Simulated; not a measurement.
# Geometry relaxation of AcB

The run: geometry relaxation of AcB (P-6m2, 2 atoms in the cell). Method and program: DFT PBEsol, scalar-relativistic, plane waves, PAW, no spin polarisation.

The structure was built on a prototype by a generator; it need not be a known phase. It belongs to a series of runs on one base structure; here: volume 25.005 Å³/atom.

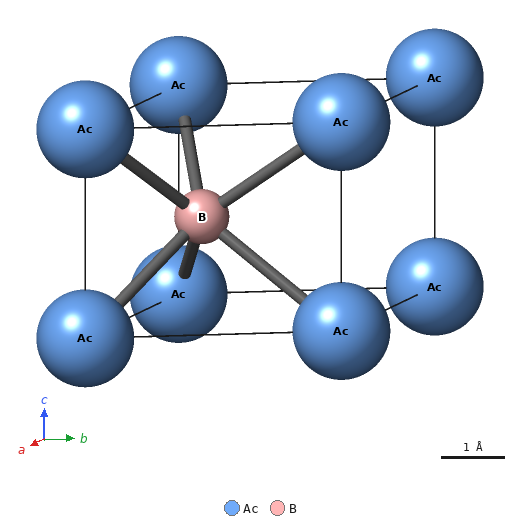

*The starting structure (ball-and-stick view of the cell of the calculation, seen slightly off an axis).*

Near neighbours in the crystal (not all of them lie inside the picture): Ac has 6 B at 2.92 Å; B has 6 Ac at 2.92 Å.

### Input file
```yaml
crystal:
  lattice:
    - [4.1293454159, 0.0, 0.0]
    - [-2.064672708, 3.5761180312, 0.0]
    - [0.0, 0.0, 3.3866222469]
  atoms:
    - { symbol: Ac, position: [0.0, 0.0, 0.0] }
    - { symbol: B, position: [0.6666666667, 0.3333333333, 0.5] }
basis:
  ecutwfc: 600
  ecutrho_ratio: 5
kpoints:
  mp_grid: { grid: [6, 6, 6] }
hamiltonian:
  xc: pbesol
scf:
  occupations: { method: gaussian, width: 0.05 }
output:
  forces: true
  stress: true
  eigenvalues: true
relax:
  f_tol: 0.04
  max_steps: 40
  cell: { stress_tol: 0.4, fix: [volume] }
```

Launched with:
```bash
dft run input.yaml --threads 4 --pin off --max-ram 4096MiB --backend cpu --events-out ev --progress --plain --runs-dir out
```

### The program's output
```
Engine: dft, aarch64-unknown-linux-gnu
Pseudopotentials: kind: paw
Pseudopotential: Ac, paw, valence charge 21, recommended cutoff 590 eV (normal), Ac.paw
Pseudopotential: B, paw, valence charge 3, recommended cutoff 420 eV (normal), B.paw
Functional definition: PBEsol
  exchange = pbesol_x
  correlation = pbesol_c
Crystal: 2 atoms, lattice volume = 50.010 Å³
Basis set: ecut = 600 eV, 1675 PW (Γ), exchange–correlation on 80×80×64 points (8 copies of the dense FFT grid, shifted against one another)
Bands: 16, of which v1, the nominal top of the filled ones, is band 12 counted from 1 (11 counted from 0)
Symmetry: 12 space group operations
Space group: P-6m2 (ITA 187), of the structure as read, at distance tolerance 3.7e-5 Å
k-points: 28 of 216 (time reversal used)
Non-local potential: Ac, projectors of the file, l = 0: 3, l = 1: 3, l = 2: 3, l = 3: 3
Non-local potential: B, projectors of the file, l = 0: 2, l = 1: 2, l = 2: 1
PAW form: soft (Blöchl's): semilocal exchange-correlation on the pseudo side does not see the compensation charge
PAW frozen core: Ac, regenerated for the run's functional, and the local potential with it (the file was generated under x = pbe(κ = 0.804, μ = 0.2195149727645171), c = pbe(β = 0.06672455060314922))
PAW frozen core: B, regenerated for the run's functional, and the local potential with it (the file was generated under x = pbe(κ = 0.804, μ = 0.2195149727645171), c = pbe(β = 0.06672455060314922))
PAW one-centre angular grid: Ac, 590 points (default); XC on 64 Gauss nodes
PAW one-centre angular grid: B, 110 points (default); XC on 64 Gauss nodes
Initial density: superposition of atomic densities (chi_scale 0.1, normalization cell, long waves kept (reshape's long-wave potential 0.00 eV rms))
Initial wavefunctions: pseudopotential atomic-orbital guess
Functional: x = pbesol(κ = 0.804, μ = 0.12345679012345678), c = pbesol(β = 0.046)
SCF iter   1: F=—  HF=-16009.830840 eV  |F-HF|=—  |Δ(HF+E_count)|=         —  Δρ=2.99e-2  dr2=9.29e-1  ethr=3.10e-3  ⟨swp⟩=9.8  Hψ=3118  notcnv=0
preconditioner: auto → none  [insulator: Δε(μ)=0.060 eV  Ē_g=11.119 eV  σ=0.050 eV  W_gap=0.57  n_scr=8 (ndim 8)  ℏωp=18.2 eV  f_vac=0.000  D(μ)=2.31/eV (n_scr^D=20)  ε∞_Penn≈3.7]
SCF iter   2: F=—  HF=-16009.617043 eV  |F-HF|=—  |Δ(HF+E_count)|=   2.14e-1  Δρ=1.55e-2  dr2=1.90e-1  ethr=3.10e-3  ⟨swp⟩=3.1  Hψ=952  notcnv=0  defer=2
SCF iter   3: F=—  HF=-16009.572866 eV  |F-HF|=—  |Δ(HF+E_count)|=   4.42e-2  Δρ=5.77e-3  dr2=1.81e-2  ethr=7.93e-4  ⟨swp⟩=2.7  Hψ=675  notcnv=0  defer=2
SCF iter   4: F=—  HF=-16009.571603 eV  |F-HF|=—  |Δ(HF+E_count)|=   1.26e-3  Δρ=1.55e-3  dr2=1.04e-3  ethr=7.56e-5  ⟨swp⟩=1.9  Hψ=539  notcnv=0  defer=1
SCF iter   5: F=—  HF=-16009.571658 eV  |F-HF|=—  |Δ(HF+E_count)|=   5.51e-5  Δρ=2.70e-4  dr2=1.82e-5  ethr=4.34e-6  ⟨swp⟩=2.0  Hψ=608  notcnv=0  defer=1
SCF iter   6: F=—  HF=-16009.571671 eV  |F-HF|=—  |Δ(HF+E_count)|=   1.33e-5  Δρ=3.55e-5  dr2=4.34e-7  ethr=7.57e-8  ⟨swp⟩=2.3  Hψ=627  notcnv=0  defer=1
SCF iter   7: F=-16009.571671 eV  HF=-16009.571671 eV  |F-HF|=4.37e-9  |Δ(HF+E_count)|=   6.52e-8  Δρ=8.09e-6  dr2=1.46e-8  ethr=4.17e-10  ⟨swp⟩=8.1  Hψ=2661  notcnv=0
SCF 1 converged in 7 iterations: F = -16009.571671 eV  dr2 = 1.46e-8
  greatest PAW one-centre occupation: 0.994 electrons in one spin orbital (limit 2), on the Ac atom at site 0 (counted from 0), in its partial waves of l = 2
relax step   1: F+E_penalty+E_count = -16009.57167133 eV  Δ(F+E_penalty+E_count) = +0.000e0 eV  max|allowed force component| = 7.864e-17 eV/Å  Δτ_max = 0.0000 Å  P = -2.496 GPa  Ω = 50.010 Å³  fix = [volume]  reactions: volume -2.496 GPa  (7 SCF iters, dr2 threshold 1.00e-7 eV, accepted)
Initial density: handed on by an earlier stage of this run
Initial wavefunctions: those handed on with the density
iter 1 solved again at ethr=8.17e-6 eV; its pass at ethr=3.10e-3 eV (dr2=1.96e-3 eV) is discarded
SCF iter   1: F=—  HF=-16009.572283 eV  |F-HF|=—  |Δ(HF+E_count)|=         —  Δρ=1.51e-3  dr2=2.03e-3  ethr=8.17e-6  ⟨swp⟩=2.1  Hψ=3860  notcnv=0
preconditioner: auto → none  [insulator: Δε(μ)=0.084 eV  Ē_g=11.063 eV  σ=0.050 eV  W_gap=0.57  n_scr=8 (ndim 8)  ℏωp=18.2 eV  f_vac=0.000  D(μ)=2.41/eV (n_scr^D=20)  ε∞_Penn≈3.7]
SCF iter   2: F=—  HF=-16009.571874 eV  |F-HF|=—  |Δ(HF+E_count)|=   4.10e-4  Δρ=6.35e-4  dr2=4.30e-4  ethr=8.17e-6  ⟨swp⟩=2.0  Hψ=557  notcnv=0
SCF iter   3: F=—  HF=-16009.571773 eV  |F-HF|=—  |Δ(HF+E_count)|=   1.01e-4  Δρ=2.29e-4  dr2=2.79e-5  ethr=1.79e-6  ⟨swp⟩=2.0  Hψ=548  notcnv=0
SCF iter   4: F=—  HF=-16009.571783 eV  |F-HF|=—  |Δ(HF+E_count)|=   9.97e-6  Δρ=9.29e-5  dr2=2.69e-6  ethr=1.16e-7  ⟨swp⟩=2.0  Hψ=586  notcnv=0
SCF iter   5: F=-16009.571783 eV  HF=-16009.571783 eV  |F-HF|=3.27e-9  |Δ(HF+E_count)|=   6.30e-7  Δρ=9.37e-6  dr2=3.39e-8  ethr=8.33e-10  ⟨swp⟩=5.6  Hψ=2499  notcnv=0
SCF 2 converged in 5 iterations: F = -16009.571783 eV  dr2 = 3.39e-8
relax step   2: F+E_penalty+E_count = -16009.57178327 eV  Δ(F+E_penalty+E_count) = -1.119e-4 eV  max|allowed force component| = 1.388e-16 eV/Å  Δτ_max = 0.0000 Å  P = -2.598 GPa  Ω = 50.010 Å³  energy of the carried Pulay correction = -4.563e-7 eV  fix = [volume]  reactions: volume -2.598 GPa  (5 SCF iters, dr2 threshold 2.00e-7 eV, accepted)
iter 1 solved again at ethr=1.37e-6 eV; its pass at ethr=3.10e-3 eV (dr2=3.28e-4 eV) is discarded
SCF iter   1: F=—  HF=-16009.572399 eV  |F-HF|=—  |Δ(HF+E_count)|=         —  Δρ=6.94e-4  dr2=4.31e-4  ethr=1.37e-6  ⟨swp⟩=3.0  Hψ=3734  notcnv=0
preconditioner: auto → none  [metal: Δε(μ)=0.028 eV  Ē_g=11.082 eV  σ=0.050 eV  W_gap=0.31  n_scr=8 (ndim 8)  ℏωp=18.2 eV  f_vac=0.000  D(μ)=2.30/eV (n_scr^D=20)]
SCF iter   2: F=—  HF=-16009.572304 eV  |F-HF|=—  |Δ(HF+E_count)|=   9.56e-5  Δρ=2.71e-4  dr2=7.43e-5  ethr=1.37e-6  ⟨swp⟩=2.0  Hψ=607  notcnv=0
SCF iter   3: F=—  HF=-16009.572285 eV  |F-HF|=—  |Δ(HF+E_count)|=   1.85e-5  Δρ=1.10e-4  dr2=6.80e-6  ethr=3.09e-7  ⟨swp⟩=2.0  Hψ=582  notcnv=0
SCF iter   4: F=—  HF=-16009.572284 eV  |F-HF|=—  |Δ(HF+E_count)|=   8.23e-7  Δρ=4.46e-5  dr2=6.78e-7  ethr=2.84e-8  ⟨swp⟩=2.0  Hψ=556  notcnv=0
SCF iter   5: F=-16009.572285 eV  HF=-16009.572285 eV  |F-HF|=2.00e-9  |Δ(HF+E_count)|=   9.49e-8  Δρ=4.81e-6  dr2=8.39e-9  ethr=8.33e-10  ⟨swp⟩=6.5  Hψ=2304  notcnv=0
SCF 3 converged in 5 iterations: F = -16009.572285 eV  dr2 = 8.39e-9
relax step   3: F+E_penalty+E_count = -16009.57228458 eV  Δ(F+E_penalty+E_count) = -5.013e-4 eV  max|allowed force component| = 7.401e-17 eV/Å  Δτ_max = 0.0000 Å  P = -2.550 GPa  Ω = 50.010 Å³  energy of the carried Pulay correction = -2.441e-7 eV  fix = [volume]  reactions: volume -2.550 GPa  (5 SCF iters, dr2 threshold 2.00e-7 eV, accepted)
Initial wavefunctions: pseudopotential atomic-orbital guess (no wavefunctions were taken with the density)
iter 1 solved again at ethr=2.21e-8 eV; its pass at ethr=3.10e-3 eV (dr2=5.30e-6 eV) is discarded
SCF iter   1: F=—  HF=-16009.572286 eV  |F-HF|=—  |Δ(HF+E_count)|=         —  Δρ=3.72e-5  dr2=1.57e-8  ethr=2.21e-8  ⟨swp⟩=4.6  Hψ=4770  notcnv=0
preconditioner: auto → none  [metal: Δε(μ)=0.026 eV  Ē_g=11.082 eV  σ=0.050 eV  W_gap=0.28  n_scr=8 (ndim 8)  ℏωp=18.2 eV  f_vac=0.000  D(μ)=2.36/eV (n_scr^D=20)]
SCF iter   2: F=—  HF=-16009.572285 eV  |F-HF|=—  |Δ(HF+E_count)|=   1.43e-7  Δρ=1.86e-5  dr2=3.64e-9  ethr=6.55e-11  ⟨swp⟩=2.0  Hψ=787  notcnv=0
SCF iter   3: F=-16009.572286 eV  HF=-16009.572286 eV  |F-HF|=9.09e-11  |Δ(HF+E_count)|=   8.87e-8  Δρ=7.54e-7  dr2=6.82e-11  ethr=5.33e-12  ⟨swp⟩=8.0  Hψ=2569  notcnv=0
SCF 4 converged in 3 iterations: F = -16009.572286 eV  dr2 = 6.82e-11
relax step   4: F+E_penalty+E_count = -16009.57228559 eV  Δ(F+E_penalty+E_count) = -1.008e-6 eV  max|allowed force component| = 7.401e-17 eV/Å  Δτ_max = 0.0000 Å  P = -2.550 GPa  Ω = 50.010 Å³  fix = [volume]  reactions: volume -2.550 GPa  stress off target by 1.47e-2 GPa on what of the cell is left free  SCF on the basis re-selected at this cell (its energy is not comparable with the rows above)  (3 SCF iters)
```

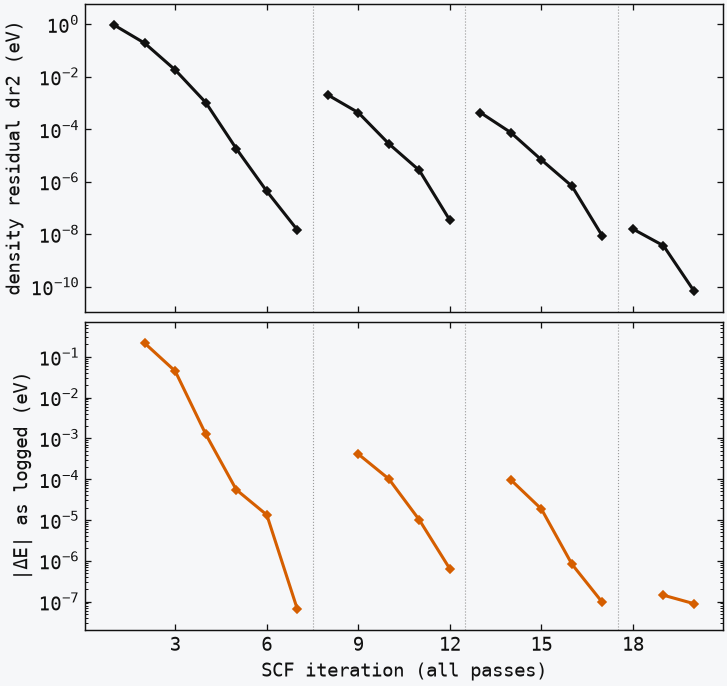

*Convergence of the self-consistent field: density residual dr2 and size of the energy change against the SCF iteration. The dotted lines part the SCF passes of the relaxation: geometry steps, rejected trials and re-solves on a re-selected basis.*

The passes take 7, 5, 5 and 3 iterations.

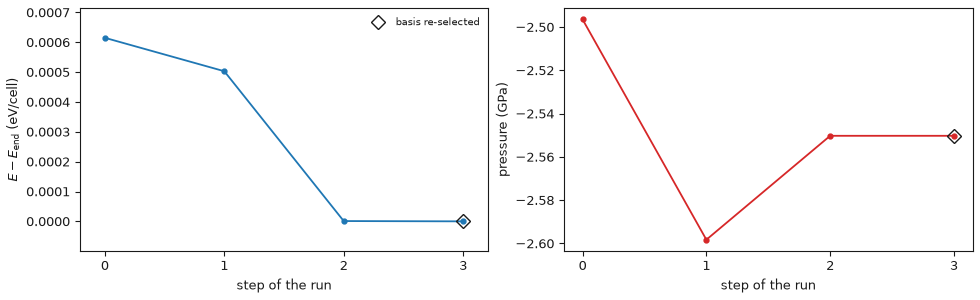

*Progress of the relaxation, step by step (the first geometry is step 0 here and step 1 in the log).*

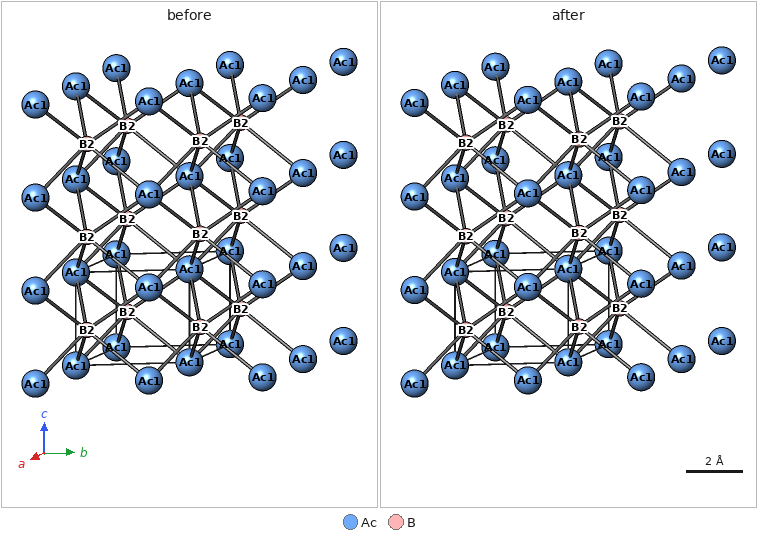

*Before (left) and after (right) the relaxation, at one scale (ball-and-stick view of the cell of the calculation, repeated 2 × 2 × 3, seen slightly off an axis).*

After 2 geometry steps the energy has fallen by 0.6 meV per cell of the calculation. All forces vanish by symmetry, so only the cell relaxes. The pressure goes from −2.50 to −2.55 GPa. The atoms keep their places relative to the cell (all moves are under 0.005 Å). The drawn cell changes at constant volume: a = b 4.129 → 4.119 Å (−0.3 %), c 3.387 → 3.404 Å (+0.5 %). The space group stays P-6m2 (No. 187). A last SCF at the same geometry on a re-selected plane-wave basis shifts the energy by next to nothing (0.0 meV per cell of the calculation).

```
basis re-selected at this cell: Δ(F+E_penalty+E_count) = -1.008e-6 eV, ΔP = +0.000 GPa vs the last step (what re-selecting the basis moved, of the pressure what is left beyond the Pulay correction that the steps carried, after the strain that the cell walked since its last selection, with what the two solves' SCF thresholds leave and, on support functions, any second-order correction that the steps lacked; it is no measure of the basis error at this ecutwfc). This SCF's stress stands 1.47e-2 GPa from its target on what of the cell is left free (relax.cell.stress_tol is 4.00e-1 GPa) and its largest allowed force component is 7.40e-17 eV/Å (relax.f_tol is 4.00e-2 eV/Å): within both
SCF converged after 3 iterations
Free energy (F): -16009.572286 eV
Harris-Foulkes:  -16009.572286 eV  (|F-HF|=9.09e-11)
Internal energy: -16009.569338 eV  (E = F + TS)
E sigma→0 (E₀):  -16009.570812 eV
Entropy (-TS):   -0.002947 eV (-1.474 meV/atom)
Fermi energy:    12.091567 eV
--- Per-component energies (eV) ---
  E_band       = -620.237763
  E_kinetic    = 438.931058
  E_local      = -3441.115961  (includes V_loc(G=0)·N_el)
  E_nonlocal   = 647.929110
  E_hartree    = 1216.597204
  E_xc         = -643.509105
  E_vxc        = -259.068656  (∫ρ·V_xc dr)
  E_paw        = -11554.576221  (= ΣΔE_a)
  E_vpaw       = -440.108202  (= ΣTr[D̂ρ^β])
  E_aug_tail   = 0.000667  (compensation charges beyond the density's cutoff)
  E_ewald      = -2674.078609
  E_core_change = 0.252520  (= ΣΔE_core)
  E_smearing   = -0.002947  (= −TS)
  E_closure    = 0.000000  (closes the sum)
  Σ components = -16009.572286   (vs F -16009.572286, Δ=0.00e0)
--- Forces (eV/Å), atoms counted from 1 ---
  atom   1  Ac     0.00000000    -0.00000000     0.00000000
  atom   2  B     -0.00000000     0.00000000     0.00000000
  max |Σ_I F_I| component: 1.48e-16 eV/Å
--- Stress (GPa, compression-positive) ---
       -2.542903       0.000000       0.000000
       -0.000000      -2.542903       0.000000
        0.000000       0.000000      -2.564937
  P = ⅓ Tr σ = -2.5502 GPa (-25.502 kbar)
--- Band table (eV; the first three rows and the last of 28) ---
  k-point 0: bands = ["-61.7202", "-61.6856", "-61.6856", "-61.6616", "-61.6616", "-22.7215", "-2.1811", "-2.1811", "-1.4461", "4.9765", "11.3738", "11.3738", "11.7783", "14.2402", "14.3501", "16.4125"]
  k-point 1: bands = ["-61.7191", "-61.6859", "-61.6859", "-61.6615", "-61.6615", "-22.6718", "-2.2439", "-2.0987", "-2.0987", "5.6019", "11.5365", "11.5365", "12.2284", "13.8362", "14.5483", "15.5194"]
  k-point 2: bands = ["-61.7168", "-61.6863", "-61.6863", "-61.6615", "-61.6615", "-22.5697", "-3.4916", "-1.9271", "-1.9271", "6.8470", "10.5496", "11.7999", "11.7999", "14.5675", "14.5675", "14.9777"]
  k-point 27: bands = ["-61.7156", "-61.6865", "-61.6865", "-61.6614", "-61.6614", "-22.4693", "-3.7421", "-2.4777", "-2.3717", "6.4359", "9.3396", "11.1732", "13.8072", "14.7851", "16.1426", "16.6009"]
--- Relaxed structure (3 steps of the walk, 3 accepted, 1 SCFs on fresh bases) ---
  F+E_penalty+E_count = -16009.57228559 eV   max|allowed force component| = 7.401e-17 eV/Å   (the final SCF, on the basis selected at the relaxed cell)
  cell:  # Å, volume = 50.0103 Å³
    - [4.118619656279418, 2.879259600706468e-11, 0.0]
    - [-2.0593098281646443, 3.5668292508495134, 0.0]
    - [0.0, 0.0, 3.404284180784253]
  atoms:
    - { symbol: Ac, position: [-3.700743415524895e-17, -6.0317962631070724e-33, 0.0] }
    - { symbol: B, position: [0.6666666666666666, 0.3333333333333333, 0.49999999999999994] }
```

### Trajectory as extended XYZ (Å, eV, eV/Å), 4 frames, from step=1 to step=4
```
2
Lattice="4.1293 0.0000 0.0000 -2.0647 3.5761 0.0000 0.0000 0.0000 3.3866" Properties=species:S:1:pos:R:3:forces:R:3 step=1 energy=-16009.57167 pressure_GPa=-2.50
Ac    0.0000    0.0000    0.0000    0.0000   0.0000   0.0000
B     2.0647    1.1920    1.6933    0.0000   0.0000   0.0000
2
Lattice="4.1094 0.0000 0.0000 -2.0547 3.5588 0.0000 0.0000 0.0000 3.4196" Properties=species:S:1:pos:R:3:forces:R:3 step=2 energy=-16009.57178 pressure_GPa=-2.60
Ac    0.0000    0.0000    0.0000    0.0000   0.0000   0.0000
B     2.0547    1.1863    1.7098    0.0000   0.0000   0.0000
2
Lattice="4.1186 0.0000 0.0000 -2.0593 3.5668 0.0000 0.0000 0.0000 3.4043" Properties=species:S:1:pos:R:3:forces:R:3 step=3 energy=-16009.57229 pressure_GPa=-2.55
Ac    0.0000    0.0000    0.0000    0.0000   0.0000   0.0000
B     2.0593    1.1889    1.7021    0.0000   0.0000   0.0000
2
Lattice="4.1186 0.0000 0.0000 -2.0593 3.5668 0.0000 0.0000 0.0000 3.4043" Properties=species:S:1:pos:R:3:forces:R:3 step=4 energy=-16009.57229 pressure_GPa=-2.55
Ac    0.0000    0.0000    0.0000    0.0000   0.0000   0.0000
B     2.0593    1.1889    1.7021    0.0000   0.0000   0.0000
```

### Results in brief

```csv
quantity,value
outcome,converged
space group (tolerance 0.01 Å),P-6m2 (187)
electrons treated,24
free energy,−16009.5723 eV
Fermi energy,12.092 eV
gap on the k-point mesh,none (metallic)
pressure,−2.55 GPa
final volume,50.01 Å³
largest force (length of the vector) at the end,under 0.001 eV/Å
final cell,"a = 4.119 Å, b = 4.119 Å, c = 3.404 Å, α = 90.00°, β = 90.00°, γ = 120.00°"
hardware,"4 threads of Arm Neoverse V2, 24 GiB of memory available, shared host"
wall time,4.5 s (CPU time 17 s)
peak memory,0.47 GiB
```

Spin–orbit coupling is left out, which matters for Ac.
